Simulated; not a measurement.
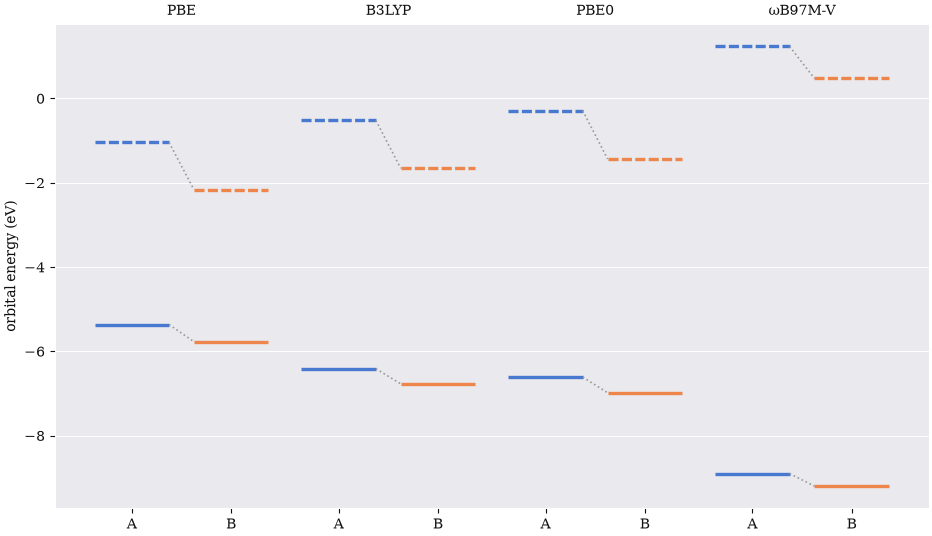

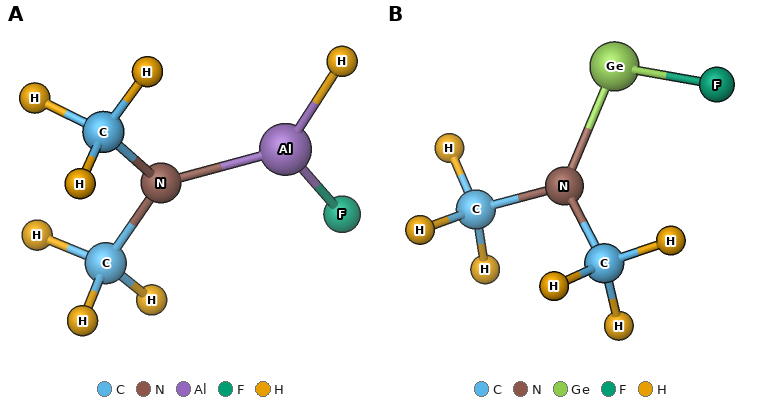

One change: A, C₂H₇AlFN (SMILES C[N](C)[AlH][F]), becomes B, C₂H₆FGeN (SMILES C[N](C)[Ge][F]). AlHF (bound through Al) on N is replaced by GeF (bound through Ge). HOMO (solid) and LUMO (dashed) computed in def2-TZVPP at PBE0-D4/def2-TZVP geometries, both minima by their frequencies, gas phase. Empty levels above zero depend strongly on the basis.

What does the change do to HOMO and LUMO?

Answer. PBE: the HOMO falls by 0.41 eV, the LUMO falls by 1.12 eV, and the separation goes from 4.32 to 3.61 eV. B3LYP: the HOMO falls by 0.36 eV, the LUMO falls by 1.13 eV, and the separation goes from 5.89 to 5.11 eV. PBE0: the HOMO falls by 0.37 eV, the LUMO falls by 1.15 eV, and the separation goes from 6.32 to 5.55 eV. ωB97M-V: the HOMO falls by 0.30 eV, the LUMO falls by 0.76 eV, and the separation goes from 10.14 to 9.67 eV.

Do the functionals agree on the effect?

Answer. They agree on the direction for both levels; the HOMO shift lies between −0.41 and −0.30 eV and the LUMO shift between −1.15 and −0.76 eV, while the separations themselves differ by up to 6.1 eV between functionals.

Known limits of this run: one conformer of each flexible molecule.
